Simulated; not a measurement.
# Single-point calculation of PrIO (part 1 of 3)

The run: single-point calculation of PrIO (P4/nmm, 6 atoms in the cell). Method and program: DFT PBEsol+U, spin-orbit coupling, plane waves, PAW, Ueff = 1 eV on Pr atom 1 f; Ueff = 1 eV on Pr atom 2 f.

The structure was built on a prototype by a generator; it need not be a known phase. The run did not end well. It belongs to a series of runs on one base structure; here: random orbitals: harmonics, low filling. Figures and captions count atoms from 1; the log counts them from 0 in places.

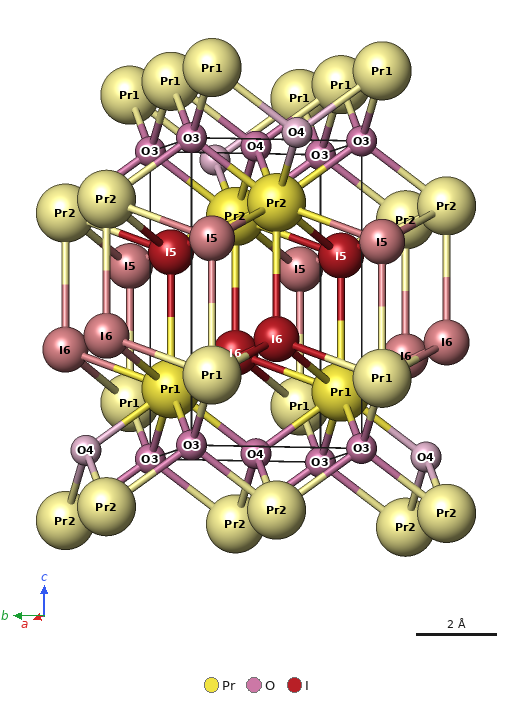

**Figure 1.** The structure (ball-and-stick view of the cell of the calculation, seen at an oblique angle; neighbours outside the cell are drawn fainter; atoms are numbered from 1 in the order of the input). An atom can appear more than once, as a periodic image.

### The input
```yaml
crystal:
  lattice:
    - [4.42700834, 0.0, 0.0]
    - [0.0, 4.42700834, 0.0]
    - [0.0, 0.0, 7.8048911]
  atoms:
    - { symbol: Pr, position: [0.5, 0.0, 0.2058], spin: 0.3, spin_axis: [0.707107, 0.707107, 0.0] }
    - { symbol: Pr, position: [0.0, 0.5, 0.7942], spin: 0.3, spin_axis: [0.707107, 0.707107, 0.0] }
    - { symbol: O, position: [0.0, 0.0, 0.0] }
    - { symbol: O, position: [0.5, 0.5, 0.0] }
    - { symbol: I, position: [0.5, 0.0, 0.6497] }
    - { symbol: I, position: [0.0, 0.5, 0.3503] }
basis:
  ecutwfc: 420
  ecutrho_ratio: 4
kpoints:
  mp_grid: { grid: [4, 4, 3] }
hamiltonian:
  xc: pbesol
  hubbard:
    sites:
      - { site: 0, l: f, u_eff: 1.0, starting_ns: [{ occupation_matrix: s0 }] }
      - { site: 1, l: f, u_eff: 1.0, starting_ns: [{ occupation_matrix: s1 }] }
    occupation_matrices:
      s0:
        spinor_matrix:
          - [[0.02, 0.0], [0.0, 0.0], [0.0, 0.0], [0.0, 0.0], [0.0, 0.0], [0.0, 0.0], [0.0, 0.0], [0.0, 0.0], [0.0, 0.0], [0.0, 0.0], [0.0, 0.0], [0.0, 0.0], [0.0, 0.0], [0.0, 0.0]]
          - [[0.0, 0.0], [0.02, 0.0], [0.0, 0.0], [0.0, 0.0], [0.0, 0.0], [0.0, 0.0], [0.0, 0.0], [0.0, 0.0], [0.0, 0.0], [0.0, 0.0], [0.0, 0.0], [0.0, 0.0], [0.0, 0.0], [0.0, 0.0]]
          - [[0.0, 0.0], [0.0, 0.0], [0.495, 0.0], [0.0, 0.0], [0.0, 0.0], [0.0, 0.0], [0.0, 0.0], [0.0, 0.0], [0.0, 0.0], [-0.33588, 0.33588], [0.0, 0.0], [0.0, 0.0], [0.0, 0.0], [0.0, 0.0]]
          - [[0.0, 0.0], [0.0, 0.0], [0.0, 0.0], [0.02, 0.0], [0.0, 0.0], [0.0, 0.0], [0.0, 0.0], [0.0, 0.0], [0.0, 0.0], [0.0, 0.0], [0.0, 0.0], [0.0, 0.0], [0.0, 0.0], [0.0, 0.0]]
          - [[0.0, 0.0], [0.0, 0.0], [0.0, 0.0], [0.0, 0.0], [0.02, 0.0], [0.0, 0.0], [0.0, 0.0], [0.0, 0.0], [0.0, 0.0], [0.0, 0.0], [0.0, 0.0], [0.0, 0.0], [0.0, 0.0], [0.0, 0.0]]
          - [[0.0, 0.0], [0.0, 0.0], [0.0, 0.0], [0.0, 0.0], [0.0, 0.0], [0.02, 0.0], [0.0, 0.0], [0.0, 0.0], [0.0, 0.0], [0.0, 0.0], [0.0, 0.0], [0.0, 0.0], [0.0, 0.0], [0.0, 0.0]]
          - [[0.0, 0.0], [0.0, 0.0], [0.0, 0.0], [0.0, 0.0], [0.0, 0.0], [0.0, 0.0], [0.495, 0.0], [0.0, 0.0], [0.0, 0.0], [0.0, 0.0], [0.0, 0.0], [0.0, 0.0], [0.0, 0.0], [0.33588, -0.33588]]
          - [[0.0, 0.0], [0.0, 0.0], [0.0, 0.0], [0.0, 0.0], [0.0, 0.0], [0.0, 0.0], [0.0, 0.0], [0.02, 0.0], [0.0, 0.0], [0.0, 0.0], [0.0, 0.0], [0.0, 0.0], [0.0, 0.0], [0.0, 0.0]]
          - [[0.0, 0.0], [0.0, 0.0], [0.0, 0.0], [0.0, 0.0], [0.0, 0.0], [0.0, 0.0], [0.0, 0.0], [0.0, 0.0], [0.02, 0.0], [0.0, 0.0], [0.0, 0.0], [0.0, 0.0], [0.0, 0.0], [0.0, 0.0]]
          - [[0.0, 0.0], [0.0, 0.0], [-0.33588, -0.33588], [0.0, 0.0], [0.0, 0.0], [0.0, 0.0], [0.0, 0.0], [0.0, 0.0], [0.0, 0.0], [0.495, 0.0], [0.0, 0.0], [0.0, 0.0], [0.0, 0.0], [0.0, 0.0]]
          - [[0.0, 0.0], [0.0, 0.0], [0.0, 0.0], [0.0, 0.0], [0.0, 0.0], [0.0, 0.0], [0.0, 0.0], [0.0, 0.0], [0.0, 0.0], [0.0, 0.0], [0.02, 0.0], [0.0, 0.0], [0.0, 0.0], [0.0, 0.0]]
          - [[0.0, 0.0], [0.0, 0.0], [0.0, 0.0], [0.0, 0.0], [0.0, 0.0], [0.0, 0.0], [0.0, 0.0], [0.0, 0.0], [0.0, 0.0], [0.0, 0.0], [0.0, 0.0], [0.02, 0.0], [0.0, 0.0], [0.0, 0.0]]
          - [[0.0, 0.0], [0.0, 0.0], [0.0, 0.0], [0.0, 0.0], [0.0, 0.0], [0.0, 0.0], [0.0, 0.0], [0.0, 0.0], [0.0, 0.0], [0.0, 0.0], [0.0, 0.0], [0.0, 0.0], [0.02, 0.0], [0.0, 0.0]]
          - [[0.0, 0.0], [0.0, 0.0], [0.0, 0.0], [0.0, 0.0], [0.0, 0.0], [0.0, 0.0], [0.33588, 0.33588], [0.0, 0.0], [0.0, 0.0], [0.0, 0.0], [0.0, 0.0], [0.0, 0.0], [0.0, 0.0], [0.495, 0.0]]
      s1:
        spinor_matrix:
          - [[0.495, 0.0], [0.0, 0.0], [0.0, 0.0], [0.0, 0.0], [0.0, 0.0], [0.0, 0.0], [0.0, 0.0], [-0.33588, 0.33588], [0.0, 0.0], [0.0, 0.0], [0.0, 0.0], [0.0, 0.0], [0.0, 0.0], [0.0, 0.0]]
          - [[0.0, 0.0], [0.02, 0.0], [0.0, 0.0], [0.0, 0.0], [0.0, 0.0], [0.0, 0.0], [0.0, 0.0], [0.0, 0.0], [0.0, 0.0], [0.0, 0.0], [0.0, 0.0], [0.0, 0.0], [0.0, 0.0], [0.0, 0.0]]
          - [[0.0, 0.0], [0.0, 0.0], [0.495, 0.0], [0.0, 0.0], [0.0, 0.0], [0.0, 0.0], [0.0, 0.0], [0.0, 0.0], [0.0, 0.0], [0.33588, -0.33588], [0.0, 0.0], [0.0, 0.0], [0.0, 0.0], [0.0, 0.0]]
          - [[0.0, 0.0], [0.0, 0.0], [0.0, 0.0], [0.02, 0.0], [0.0, 0.0], [0.0, 0.0], [0.0, 0.0], [0.0, 0.0], [0.0, 0.0], [0.0, 0.0], [0.0, 0.0], [0.0, 0.0], [0.0, 0.0], [0.0, 0.0]]
          - [[0.0, 0.0], [0.0, 0.0], [0.0, 0.0], [0.0, 0.0], [0.02, 0.0], [0.0, 0.0], [0.0, 0.0], [0.0, 0.0], [0.0, 0.0], [0.0, 0.0], [0.0, 0.0], [0.0, 0.0], [0.0, 0.0], [0.0, 0.0]]
          - [[0.0, 0.0], [0.0, 0.0], [0.0, 0.0], [0.0, 0.0], [0.0, 0.0], [0.02, 0.0], [0.0, 0.0], [0.0, 0.0], [0.0, 0.0], [0.0, 0.0], [0.0, 0.0], [0.0, 0.0], [0.0, 0.0], [0.0, 0.0]]
          - [[0.0, 0.0], [0.0, 0.0], [0.0, 0.0], [0.0, 0.0], [0.0, 0.0], [0.0, 0.0], [0.02, 0.0], [0.0, 0.0], [0.0, 0.0], [0.0, 0.0], [0.0, 0.0], [0.0, 0.0], [0.0, 0.0], [0.0, 0.0]]
          - [[-0.33588, -0.33588], [0.0, 0.0], [0.0, 0.0], [0.0, 0.0], [0.0, 0.0], [0.0, 0.0], [0.0, 0.0], [0.495, 0.0], [0.0, 0.0], [0.0, 0.0], [0.0, 0.0], [0.0, 0.0], [0.0, 0.0], [0.0, 0.0]]
          - [[0.0, 0.0], [0.0, 0.0], [0.0, 0.0], [0.0, 0.0], [0.0, 0.0], [0.0, 0.0], [0.0, 0.0], [0.0, 0.0], [0.02, 0.0], [0.0, 0.0], [0.0, 0.0], [0.0, 0.0], [0.0, 0.0], [0.0, 0.0]]
          - [[0.0, 0.0], [0.0, 0.0], [0.33588, 0.33588], [0.0, 0.0], [0.0, 0.0], [0.0, 0.0], [0.0, 0.0], [0.0, 0.0], [0.0, 0.0], [0.495, 0.0], [0.0, 0.0], [0.0, 0.0], [0.0, 0.0], [0.0, 0.0]]
          - [[0.0, 0.0], [0.0, 0.0], [0.0, 0.0], [0.0, 0.0], [0.0, 0.0], [0.0, 0.0], [0.0, 0.0], [0.0, 0.0], [0.0, 0.0], [0.0, 0.0], [0.02, 0.0], [0.0, 0.0], [0.0, 0.0], [0.0, 0.0]]
          - [[0.0, 0.0], [0.0, 0.0], [0.0, 0.0], [0.0, 0.0], [0.0, 0.0], [0.0, 0.0], [0.0, 0.0], [0.0, 0.0], [0.0, 0.0], [0.0, 0.0], [0.0, 0.0], [0.02, 0.0], [0.0, 0.0], [0.0, 0.0]]
          - [[0.0, 0.0], [0.0, 0.0], [0.0, 0.0], [0.0, 0.0], [0.0, 0.0], [0.0, 0.0], [0.0, 0.0], [0.0, 0.0], [0.0, 0.0], [0.0, 0.0], [0.0, 0.0], [0.0, 0.0], [0.02, 0.0], [0.0, 0.0]]
          - [[0.0, 0.0], [0.0, 0.0], [0.0, 0.0], [0.0, 0.0], [0.0, 0.0], [0.0, 0.0], [0.0, 0.0], [0.0, 0.0], [0.0, 0.0], [0.0, 0.0], [0.0, 0.0], [0.0, 0.0], [0.0, 0.0], [0.02, 0.0]]
    ns_hold: { iters: 12 }
scf:
  occupations: { method: gaussian, width: 0.05 }
  lower_state_search: "off"
  max_iter: 150
output:
  forces: true
  stress: true
  eigenvalues: true
  populations: true
  hubbard: { sites: [{ site: 0, l: f }, { site: 1, l: f }] }
magnetization:
  noncollinear: true
  spin_orbit: true
```

Run on 8 threads of Arm Neoverse V2, 24 GiB of memory available, shared host.

Command:
```bash
dft run input.yaml --threads 8 --pin off --max-ram 12288MiB --backend cpu --events-out ev --progress --plain --runs-dir out
```

### The program's output
```
Warning: crystal.symmetry: narrowed to the stabiliser of the occupation matrices — unitary ops 4 → 1, anti-unitary 4 → 1; lowered by the specified shells (site 0, l: f), (site 1, l: f); largest admitted image defect 2.2e-16, smallest excluded 4.8e-1 — at a splitting's scale: the group the occupation matrices' own texture admits
Warning: output.stress: scf.convergence.dr2_threshold = 1e-7 eV (the SCF's general default) is looser than the 6e-10 eV advised for a printed stress (1e-10 eV for each atom of the cell: 6). What an SCF threshold leaves in a stress goes as its square root, and in the free energy as the threshold itself, and one threshold admits the most on a small cell: of the crystals measured, under no hybrid functional and no lock of the moments, on runs that ended without the residual-converged pass, on stresses that held no estimate of that error, the worst erred by over 100 MPa in a component at 1e-7 eV an atom and by under 5 at 1e-10. Set scf.convergence.dr2_threshold to 6e-10 eV or tighter. The threshold is an SCF's pass mark: one that does not reach it within its budget of iterations ends unconverged, or closes short of it on a stop that the run arms, and scf.convergence.dr2_threshold's page says what that costs each kind of run
Pr: projections on atomic orbitals take those of the free atom [Kr 4d10] 4f3 5s2 5p6 5d0 6s2, of charge +0.00 (hamiltonian.pseudopotentials.projection_atoms); the dataset's partial waves leave at most 1.5e-3 of an orbital's norm unspanned inside its sphere
O: projections on atomic orbitals take those of the free atom [He] 2s2 2p4, of charge +0.00 (hamiltonian.pseudopotentials.projection_atoms); the dataset's partial waves leave at most 1.5e-11 of an orbital's norm unspanned inside its sphere
I: projections on atomic orbitals take those of the free atom [Kr] 4d10 5s2 5p5, of charge +0.00 (hamiltonian.pseudopotentials.projection_atoms); the dataset's partial waves leave at most 1.7e-7 of an orbital's norm unspanned inside its sphere
band count auto-derived: 106, from the close of a first SCF at 88 (N_el = 72.0; filled up to band 72; 88 by the electrons, moments and atoms)
Engine: dft, aarch64-unknown-linux-gnu
Pseudopotentials: kind: paw_fr
Pseudopotential: Pr, paw_fr, valence charge 13, recommended cutoff 420 eV (normal), Pr.paw#standard-fr
Pseudopotential: O, paw_fr, valence charge 6, recommended cutoff 420 eV (normal), O.paw#standard-fr
Pseudopotential: I, paw_fr, valence charge 17, recommended cutoff 420 eV (normal), I.paw#standard-fr
Functional definition: PBEsol
  exchange = pbesol_x
  correlation = pbesol_c
Crystal: 6 atoms, lattice volume = 152.963 Å³
Basis set: ecut = 420 eV, 2987 PW (Γ), exchange–correlation on 60×60×108 points (8 copies of the dense FFT grid, shifted against one another)
Bands: 88, of which v1, the nominal top of the filled ones, is band 72 counted from 1 (71 counted from 0)
Symmetry: 1 space group operations + 1 with time reversal
k-points: 32 of 48 (time reversal used)
Projection manifold: j_resolved (fully-relativistic pseudo-atomic orbitals)
Non-local potential: Pr, projectors of the file, l = 0: 3, l = 1: 4, l = 2: 4, l = 3: 6
Non-local potential: O, projectors of the file, l = 0: 2, l = 1: 4, l = 2: 2
Non-local potential: I, projectors of the file, l = 0: 2, l = 1: 4, l = 2: 4, l = 3: 4
PAW form: soft (Blöchl's): semilocal exchange-correlation on the pseudo side does not see the compensation charge
PAW frozen core: Pr, regenerated for the run's functional, and the local potential with it (the file was generated under x = pbe(κ = 0.804, μ = 0.2195149727645171), c = pbe(β = 0.06672455060314922))
PAW frozen core: O, regenerated for the run's functional, and the local potential with it (the file was generated under x = pbe(κ = 0.804, μ = 0.2195149727645171), c = pbe(β = 0.06672455060314922))
PAW frozen core: I, regenerated for the run's functional, and the local potential with it (the file was generated under x = pbe(κ = 0.804, μ = 0.2195149727645171), c = pbe(β = 0.06672455060314922))
PAW one-centre angular grid: Pr, 590 points (default); XC on 64 Gauss nodes
PAW one-centre angular grid: O, 110 points (default); XC on 64 Gauss nodes
PAW one-centre angular grid: I, 590 points (default); XC on 64 Gauss nodes
Initial density: superposition of atomic densities (chi_scale 0.1, normalization cell, long waves kept (reshape's long-wave potential 0.38 eV rms))
Starting moments: Σ|m| = 0.6 μB on 2 of 6 sites
Initial wavefunctions: pseudopotential atomic-orbital guess
Functional: x = pbesol(κ = 0.804, μ = 0.12345679012345678), c = pbesol(β = 0.046)
```

Cost: the run behind this (6 atoms in its input) was stopped at its time limit after 3.6 min of wall time on 8 threads of Arm Neoverse V2. The machine was shared, so the time is rough. The program was a development build.
